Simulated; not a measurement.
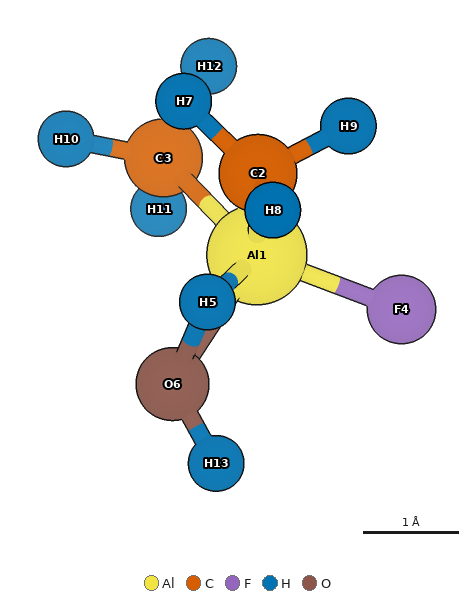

Fig. 1: The structure as given in the input (ball-and-stick view, seen at an oblique angle; atoms are numbered from 1 in the order of the input). Sticks mark near contacts. Bond lengths as drawn: Al–C 1.94 to 2.11 Å, Al–F 1.67 Å, Al–H 1.80 Å, Al–O 1.86 Å, C–H 1.09 to 1.10 Å and H–O 0.96 to 1.20 Å.

## What a change does: single-point calculation on C₂H₈AlFO

System: C₂H₈AlFO.
Method of run A: RKS PBE-D4/def2-TZVPP.

The geometry comes from this level: PBE0-D4/def2-TZVP. Text and figures count atoms from 1; the logs count them from 0 in places.

The input, run A:
```yaml
crystal:
  periodic: [false, false, false]
  atoms:
    - {symbol: Al, position_ang: [-0.617135, -0.181071, 0.092947]}
    - {symbol: C, position_ang: [1.348887, -0.273248, 0.853784]}
    - {symbol: C, position_ang: [-0.726312, -0.214370, -1.839834]}
    - {symbol: F, position_ang: [-1.603747, -1.167167, 1.003166]}
    - {symbol: H, position_ang: [0.420519, 0.846367, 1.137357]}
    - {symbol: O, position_ang: [-0.581298, 1.470690, 0.946577]}
    - {symbol: H, position_ang: [2.052229, -0.047919, 0.049761]}
    - {symbol: H, position_ang: [1.823856, 0.018683, 1.797265]}
    - {symbol: H, position_ang: [1.258898, -1.365342, 0.939628]}
    - {symbol: H, position_ang: [-0.116268, 0.570755, -2.294611]}
    - {symbol: H, position_ang: [-1.756510, -0.070870, -2.178648]}
    - {symbol: H, position_ang: [-0.387233, -1.171950, -2.245628]}
    - {symbol: H, position_ang: [-1.115886, 1.585443, 1.738135]}
basis:
  gaussian: {orbitals: def2-TZVPP}
hamiltonian: {xc: pbe, dispersion: d4}
```

Launched with:
```bash
dft run in.yaml --threads 8 --pin off --events-out ev --progress --plain --max-ram 19148MiB
```

Hardware: 8 threads of Arm Neoverse V1, 23 GiB of memory available, shared host.

Output (run A):
```
Functional definition: PBE
  parameter kappa = 0.804
  parameter beta = 0.06672455060314922
  exchange = pbe_x(kappa = kappa, mu = beta*pi^2/3)
  correlation = pbe_c(beta = beta)
1408 factors; their error is unknown
mean field evaluation 1: about -13537.6471 eV, gradient 1.1e2 eV
mean field evaluation 2: about -13500.2104 eV, gradient 1.6e2 eV
mean field evaluation 4: about -13559.2571 eV, gradient 1.6e1 eV
mean field evaluation 8: about -13559.7806 eV, gradient 4.7e-2 eV
mean field evaluation 16: about -13559.7616 eV, gradient 1.9e-4 eV
mean field -13559.76164481 eV, -498.3120493101 hartree, gradient 4.5e-5 eV, S^2 0.000000; 0 other end points of the search recorded, 0 dependent functions left out
reference -13559.76169366 eV, -498.3120511054 hartree; 25, 25 occupied and 253, 253 virtual orbitals, 1408 factors
Total energy: -13559.98177436 eV, -498.3201389219 hartree
```

The input of run B differs as follows (lines with − go, lines with + come):
```diff
-    - {symbol: Al, position_ang: [-0.617135, -0.181071, 0.092947]}
-    - {symbol: C, position_ang: [1.348887, -0.273248, 0.853784]}
-    - {symbol: C, position_ang: [-0.726312, -0.214370, -1.839834]}
-    - {symbol: F, position_ang: [-1.603747, -1.167167, 1.003166]}
-    - {symbol: H, position_ang: [0.420519, 0.846367, 1.137357]}
-    - {symbol: O, position_ang: [-0.581298, 1.470690, 0.946577]}
-    - {symbol: H, position_ang: [2.052229, -0.047919, 0.049761]}
-    - {symbol: H, position_ang: [1.823856, 0.018683, 1.797265]}
-    - {symbol: H, position_ang: [1.258898, -1.365342, 0.939628]}
-    - {symbol: H, position_ang: [-0.116268, 0.570755, -2.294611]}
-    - {symbol: H, position_ang: [-1.756510, -0.070870, -2.178648]}
-    - {symbol: H, position_ang: [-0.387233, -1.171950, -2.245628]}
-    - {symbol: H, position_ang: [-1.115886, 1.585443, 1.738135]}
+    - {symbol: Al, position_ang: [-0.324581, -0.320546, 0.117251]}
+    - {symbol: C, position_ang: [1.496928, -0.624857, 0.777734]}
+    - {symbol: C, position_ang: [-0.745620, -0.234627, -1.785835]}
+    - {symbol: F, position_ang: [-1.569071, -0.879815, 1.116006]}
+    - {symbol: H, position_ang: [0.062571, 1.903593, 1.338607]}
+    - {symbol: O, position_ang: [-0.669291, 1.542821, 0.826352]}
+    - {symbol: H, position_ang: [2.221928, 0.070600, 0.339224]}
+    - {symbol: H, position_ang: [1.577944, -0.547249, 1.867291]}
+    - {symbol: H, position_ang: [1.843794, -1.629525, 0.513646]}
+    - {symbol: H, position_ang: [-0.053339, 0.417120, -2.328853]}
+    - {symbol: H, position_ang: [-1.758688, 0.136699, -1.967561]}
+    - {symbol: H, position_ang: [-0.680256, -1.222890, -2.253042]}
+    - {symbol: H, position_ang: [-1.402319, 1.388677, 1.439082]}
```

What does this change do to the results?

With the same method and basis, run B lies 13.2 kcal/mol lower.

Output (run B):
```
Functional definition: PBE
  parameter kappa = 0.804
  parameter beta = 0.06672455060314922
  exchange = pbe_x(kappa = kappa, mu = beta*pi^2/3)
  correlation = pbe_c(beta = beta)
1408 factors; their error is unknown
mean field evaluation 1: about -13536.6301 eV, gradient 1.1e2 eV
mean field evaluation 2: about -13494.8694 eV, gradient 1.7e2 eV
mean field evaluation 4: about -13559.8522 eV, gradient 1.6e1 eV
mean field evaluation 8: about -13560.3598 eV, gradient 5.8e-2 eV
mean field evaluation 16: about -13560.3393 eV, gradient 1.2e-4 eV
mean field -13560.33929978 eV, -498.3332777388 hartree, gradient 1.7e-5 eV, S^2 0.000000; 0 other end points of the search recorded, 0 dependent functions left out
reference -13560.33934929 eV, -498.3332795582 hartree; 25, 25 occupied and 253, 253 virtual orbitals, 1408 factors
Total energy: -13560.55404649 eV, -498.3411695349 hartree
```

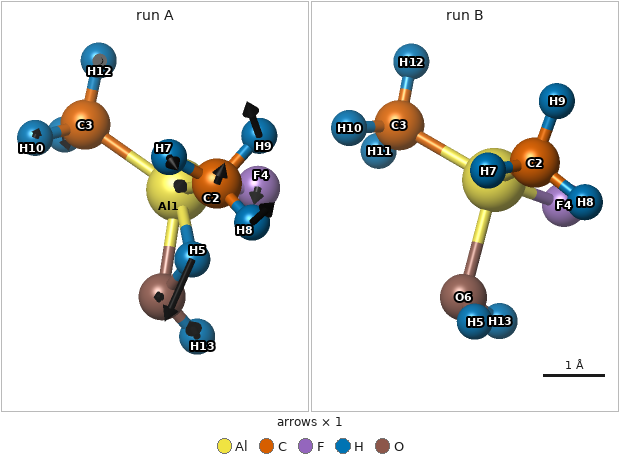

Fig. 2: The two input geometries at one scale (ball-and-stick view, seen at a tilt). The black arrows on the first give the shifts of the atoms after the best rigid fit, at true length. The largest move after the best rigid fit is that of H5, 1.14 Å. Largest moves by element: H 1.14 Å, C 0.38 Å, Al 0.33 Å, F 0.31 Å, O 0.17 Å. Among the contacts that change: Al1–H5 1.795 → 2.567 Å, H5–O6 1.196 → 0.963 Å, Al1–O6 1.860 → 2.023 Å, Al1–C2 2.110 → 1.961 Å.

The two runs side by side:

```csv
quantity,run A,run B
outcome,converged,converged
total energy (hartree),−498.320139,−498.341170
basis functions,278,278
wall time (shared host),1.4 s,1.4 s
```
